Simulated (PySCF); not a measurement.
**methyl phenyl sulfoxide (C₇H₈OS): a tour of settings**

Which settings matter for methyl phenyl sulfoxide (C₇H₈OS) (`C[S@](=O)c1ccccc1`)?

The runs use PySCF 2.14.0, with density-fitted response routines of our own; the level of theory stands in each step. All values are computed, except where a source is named. Atoms count from 0, in the outputs and in this text.

## Step 1: The starting structure

17 atoms, charge 0, multiplicity 1; geometry from: GFN2-xTB.

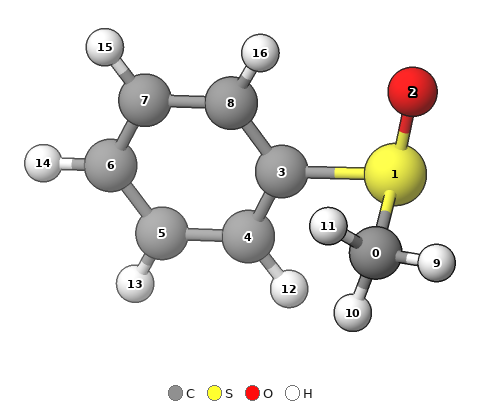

As it starts; carbon grey, sulfur yellow, oxygen red, hydrogen white, atoms numbered.

## Step 2: Nuclear shieldings: PBE0/pcSseg-1

Job settings and geometry (Å):

```
{"job": {"kind": "nmr", "xc": "PBE0", "basis": "pcSseg-1"}, "charge": 0, "multiplicity": 1}
C      2.613481     0.142677     0.426084
S      1.805283     0.487912    -1.206744
O      1.833689     1.941454    -1.365132
C      0.137988     0.085272    -0.581709
C     -0.260179    -1.236451    -0.485632
C     -1.528942    -1.527624    -0.014467
C     -2.385981    -0.500207     0.348806
C     -1.982064     0.820281     0.237024
C     -0.715137     1.115209    -0.236452
H      3.667940     0.378315     0.325271
H      2.480010    -0.906270     0.662428
H      2.162414     0.773091     1.184332
H      0.415785    -2.027151    -0.776854
H     -1.851134    -2.555204     0.065878
H     -3.375016    -0.731352     0.715705
H     -2.653664     1.618666     0.515002
H     -0.371470     2.133411    -0.348627
```

Method: GIAO PBE0/pcSseg-1 NMR shielding, non-relativistic, gas phase.

On the command line:

```sh
> OMP_NUM_THREADS=1 python probes_run.py task.json out
```

One launch serves the whole session: the jobs run in the order shown.

What it wrote:

```text
coarse grid: 15272 points
cycle   1  E = -744.0892026259  dE =  1.777e+00  |g| = 9.020e-01  |ddm| = 4.218e+00
cycle   2  E = -743.3838822486  dE =  7.053e-01  |g| = 2.055e+00  |ddm| = 4.580e+00
cycle   3  E = -744.2368350112  dE = -8.530e-01  |g| = 2.493e-01  |ddm| = 3.878e+00
cycle   4  E = -744.2499757402  dE = -1.314e-02  |g| = 1.100e-01  |ddm| = 4.407e-01
cycle   5  E = -744.2527731959  dE = -2.797e-03  |g| = 3.160e-02  |ddm| = 1.470e-01
cycle   6  E = -744.2530068736  dE = -2.337e-04  |g| = 1.049e-02  |ddm| = 3.820e-02
cycle   7  E = -744.2530365160  dE = -2.964e-05  |g| = 2.321e-03  |ddm| = 1.360e-02
cycle   8  E = -744.2530378859  dE = -1.370e-06  |g| = 5.355e-04  |ddm| = 3.729e-03
final grid: 144392 points
cycle   9  E = -744.3192226752  dE = -2.539e-05  |g| = 1.112e-02  |ddm| = 4.969e-02
cycle  10  E = -744.3191807611  dE =  4.191e-05  |g| = 1.782e-02  |ddm| = 3.498e-02
cycle  11  E = -744.3192497552  dE = -6.899e-05  |g| = 3.301e-03  |ddm| = 2.518e-02
cycle  12  E = -744.3192519619  dE = -2.207e-06  |g| = 3.098e-04  |ddm| = 3.848e-03
cycle  13  E = -744.3192519807  dE = -1.877e-08  |g| = 1.697e-04  |ddm| = 5.527e-04
cycle  14  E = -744.3192519883  dE = -7.571e-09  |g| = 4.626e-05  |ddm| = 2.178e-04
cycle  15  E = -744.3192519888  dE = -5.220e-10  |g| = 1.148e-05  |ddm| = 5.783e-05
converged SCF energy = -744.3192519888

GIAO shielding tensors (ppm)
atom      isotropic    diamagn.    paramagn.     s11        s22        s33       span
  0 C      133.640     253.756    -120.116     98.603    122.319    179.997     81.394
  1 S      197.073    1052.736    -855.663     47.720     99.346    444.153    396.433
  2 O      297.075     397.210    -100.135     95.263    314.679    481.284    386.021
  3 C       26.598     267.312    -240.715    -49.354     -5.860    135.008    184.362
  4 C       58.543     252.377    -193.834    -44.290     42.197    177.723    222.013
  5 C       53.730     253.787    -200.058    -54.396     37.634    177.951    232.346
  6 C       51.354     253.828    -202.474    -58.374     34.616    177.818    236.192
  7 C       51.317     254.202    -202.885    -58.891     34.481    178.359    237.250
  8 C       59.206     249.924    -190.718    -50.513     28.276    199.857    250.370
  9 H       29.033      28.520       0.512     25.821     26.437     34.840      9.020
 10 H       29.966      31.543      -1.577     25.741     29.312     34.845      9.104
 11 H       29.401      31.725      -2.325     26.349     29.019     32.834      6.485
 12 H       24.395      32.411      -8.017     20.645     23.503     29.036      8.391
 13 H       24.058      30.239      -6.181     20.466     24.741     26.968      6.503
 14 H       23.989      29.707      -5.718     20.553     24.679     26.734      6.181
 15 H       23.712      30.458      -6.745     20.034     24.254     26.850      6.815
 16 H       23.287      32.873      -9.585     18.842     22.082     28.938     10.095
```

Wall time 32 s (1 thread of Arm Neoverse V1, shared host); peak memory 0.88 GiB.

The references, computed at this level on geometries of the same kind, shield at (ppm): 1H TMS 31.72, 13C TMS 186.9, 17O H2O 336.1, 33S CS2 504. Their shielding less the atom's gives the shift. The references are single molecules in the gas phase, so shifts against H2O, NH3, PH3, H3PO4 or CFCl3 are not on the usual liquid scales and can be off by tens of ppm. Atoms listed in one row are averaged.

```csv
atoms,environment,σ (ppm),δ (ppm),δ scaled to CDCl3
C3,aromatic carbon bearing sulfur,26.6,160.3,150.2
C6,aromatic CH,51.4,135.6,130.4
"C5, C7",aromatic CH,52.5,134.4,129.3
"C4, C8",aromatic CH,58.9,128.1,123.1
C0,methyl carbon bonded to S,133.6,53.3,45.7
"H12, H16",hydrogen on an aromatic CH,23.84,7.88,7.53
"H13, H15",hydrogen on an aromatic CH,23.89,7.83,7.49
H14,hydrogen on an aromatic CH,23.99,7.73,7.39
"H9, H10, H11",hydrogen on a methyl carbon bonded to S,29.47,2.25,2.23
S1,sulfoxide sulfur,197,307,–
O2,S=O oxygen,297.1,39.0,–
```

The scaled column applies a straight-line fit of computed shieldings to shifts measured in CDCl3, with any fitted terms for Cl, Br or S neighbours (root-mean-square error 0.16 ppm for H, 1.9 ppm for C).

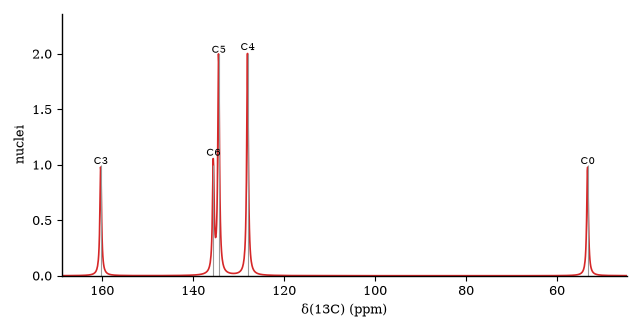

13C lines at the computed shifts, without couplings. Lines are broadened to a width of 0.43 ppm (Lorentzian).

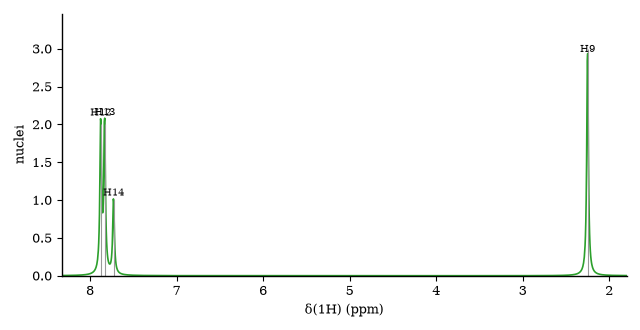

1H lines at the computed shifts, without couplings. Lines are broadened to a width of 0.02 ppm (Lorentzian).

The run also stored atomic charges by several schemes (e):

```csv
atoms,Mulliken,IAO,Hirshfeld,ESP fit
C0,-0.38,-0.57,-0.13,-0.42
S1,0.71,1.11,0.34,0.27
O2,-0.61,-0.90,-0.35,-0.42
C3,-0.50,-0.18,-0.03,-0.02
"C4, C8",0.05,-0.16,-0.05,-0.02
"C5, C7",-0.08,-0.14,-0.04,-0.25
C6,-0.07,-0.15,-0.04,-0.06
```

Mulliken charges:

C0 -0.38; S1 0.71; O2 -0.61; C3 -0.50; C4 0.04; C5 -0.08; C6 -0.07; C7 -0.07; C8 0.05; H9 0.15; H10 0.14; H11 0.16; H12 0.08; H13 0.10; H14 0.10; H15 0.10; H16 0.10

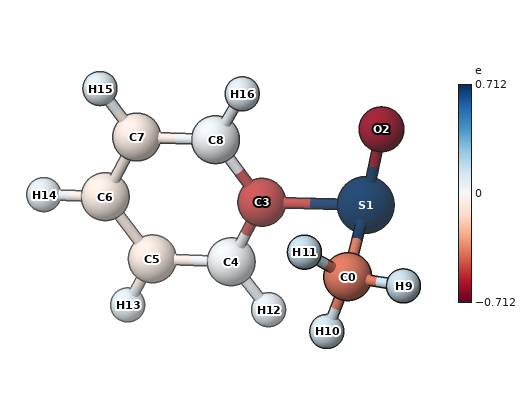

Mulliken charges, as colours on the atoms.

Mayer bond orders: C0–S1 0.88, S1–O2 1.55, S1–C3 0.90, C3–C4 1.34, C4–C5 1.44, C5–C6 1.43, C6–C7 1.43, C7–C8 1.42, C8–C3 1.41.

Ring of atoms C3, C4, C5, C6, C7, C8: NICS(0) -8.7, NICS(1) -11.5, NICS(1)zz -28.9 ppm (means of both faces).

## Step 3: TDDFT and polarisability: PBE0/def2-SVPD

Settings changed since step 2:

```diff
@@ -1,2 +1,2 @@
-{"job": {"kind": "nmr", "xc": "PBE0", "basis": "pcSseg-1"}, "charge": 0, "multiplicity": 1}
+{"job": {"kind": "uv", "xc": "PBE0", "basis": "def2-SVPD", "nstates": 6, "ntriplets": 2}, "charge": 0, "multiplicity": 1}
 C      2.613481     0.142677     0.426084
```

Method: TDDFT PBE0/def2-SVPD, vertical, gas phase, core orbitals frozen in the response.

What it wrote:

```text
coarse grid: 15272 points
cycle   1  E = -743.7795119341  dE =  1.689e+00  |g| = 8.536e-01  |ddm| = 1.995e+01
cycle   2  E = -743.0953032657  dE =  6.842e-01  |g| = 1.995e+00  |ddm| = 5.972e+00
cycle   3  E = -743.9229633891  dE = -8.277e-01  |g| = 2.218e-01  |ddm| = 4.275e+00
cycle   4  E = -743.9333410731  dE = -1.038e-02  |g| = 1.038e-01  |ddm| = 1.202e+00
cycle   5  E = -743.9359861352  dE = -2.645e-03  |g| = 2.722e-02  |ddm| = 4.430e-01
cycle   6  E = -743.9361681760  dE = -1.820e-04  |g| = 8.860e-03  |ddm| = 1.038e-01
cycle   7  E = -743.9361900902  dE = -2.191e-05  |g| = 1.781e-03  |ddm| = 3.636e-02
cycle   8  E = -743.9361909738  dE = -8.836e-07  |g| = 4.900e-04  |ddm| = 1.420e-02
final grid: 144392 points
cycle   9  E = -744.0284975394  dE = -2.974e-05  |g| = 1.038e-02  |ddm| = 2.569e-01
cycle  10  E = -744.0284591305  dE =  3.841e-05  |g| = 1.657e-02  |ddm| = 8.573e-02
cycle  11  E = -744.0285227542  dE = -6.362e-05  |g| = 3.131e-03  |ddm| = 4.897e-02
cycle  12  E = -744.0285248221  dE = -2.068e-06  |g| = 3.321e-04  |ddm| = 7.186e-03
cycle  13  E = -744.0285248473  dE = -2.523e-08  |g| = 1.422e-04  |ddm| = 2.377e-03
cycle  14  E = -744.0285248525  dE = -5.179e-09  |g| = 5.092e-05  |ddm| = 8.185e-04
cycle  15  E = -744.0285248532  dE = -6.846e-10  |g| = 1.132e-05  |ddm| = 2.228e-04
converged SCF energy = -744.0285248532

Static polarisability (au): isotropic 104.268, principal 74.841 104.227 133.734

Singlet excitations
state   eV       nm        f      main configurations
  1   4.9268    251.7   0.05933   H->L 0.95
  2   5.1210    242.1   0.00637   H->L+1 0.87, H-1->L 0.11
  3   5.6599    219.1   0.01119   H-1->L 0.46, H-2->L+1 0.41, H->L+1 0.09
  4   5.9748    207.5   0.03581   H-2->L 0.31, H-3->L 0.29, H->L+3 0.15
  5   6.0043    206.5   0.00811   H->L+3 0.45, H-3->L 0.20, H-2->L 0.11
  6   6.1992    200.0   0.01501   H-1->L+1 0.28, H-2->L 0.28, H-3->L 0.27

Triplet excitations (Tamm-Dancoff, eV): 4.0319 4.5998
```

Wall time 56 s (1 thread of Arm Neoverse V1, shared host); peak memory 0.98 GiB.

The orbitals next to the gap, with their largest atomic shares:

```csv
orbital,eV,atoms
HOMO−3,-8.07,"O2 52 %, C3 10 %, S1 9 %"
HOMO−2,-7.89,"C3 21 %, O2 17 %, C6 17 %"
HOMO−1,-7.78,"C8 22 %, C5 22 %, C4 17 %"
HOMO,-6.83,"O2 42 %, S1 28 %, C0 8 %"
LUMO,-0.86,"C3 20 %, C6 19 %, C4 13 %"
LUMO+1,-0.64,"C5 21 %, C8 20 %, C7 16 %"
LUMO+2,0.57,"S1 22 %, H12 13 %, C5 10 %"
```

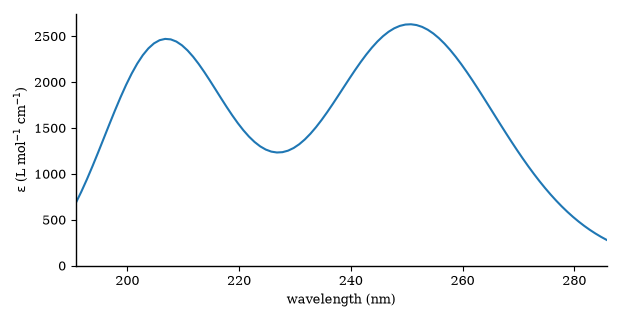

Absorption spectrum: each of the 6 states is a Gaussian band of 0.4 eV half-width at 1/e. Beyond the last state computed it falls off for lack of states.

Further results of this job:

```csv
property,computed
dipole moment (D),3.89
polarisability (Å³),15.45
HOMO–LUMO gap (eV),5.97
−ε(HOMO) (eV),6.83
```

[end of part 1 of 2]
